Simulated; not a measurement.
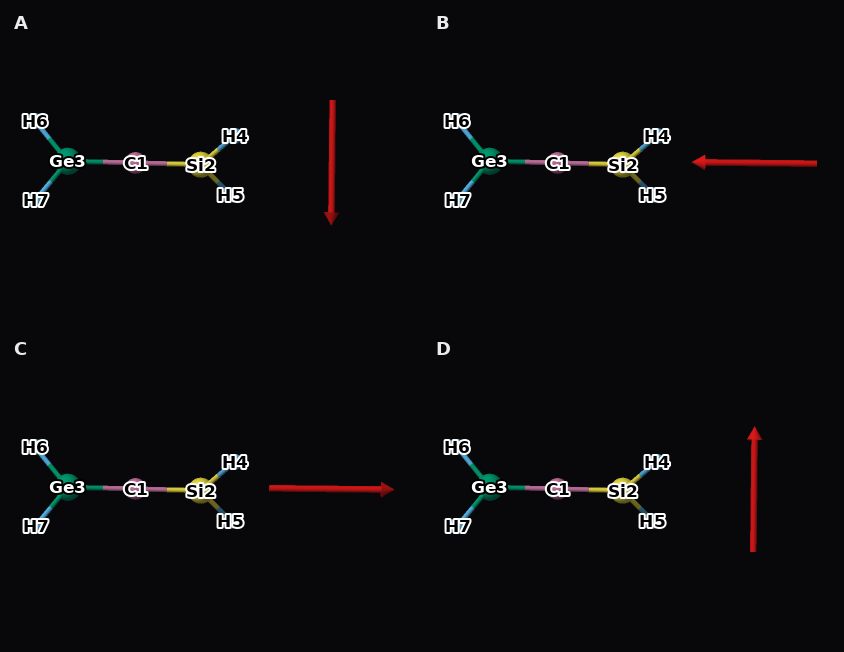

The same molecule four times, each with an arrow. Computed geometry: PBE-D4/def2-SVP optimisation. No frequency run is at hand to confirm it as a minimum. Level of theory: RKS PBE-D4/def2-SVP.

### Which arrow points along the dipole moment, from the negative to the positive end?

B. The dipole moment is 0.33 D; it points from the side of H4, H5 to the side of H6, H7 (the outermost atoms at the two ends).

Timing: the run behind this (7 atoms in its input) took 19 s of wall time on 2 threads of Arm Neoverse V2. The host was shared, and the program was a development build.
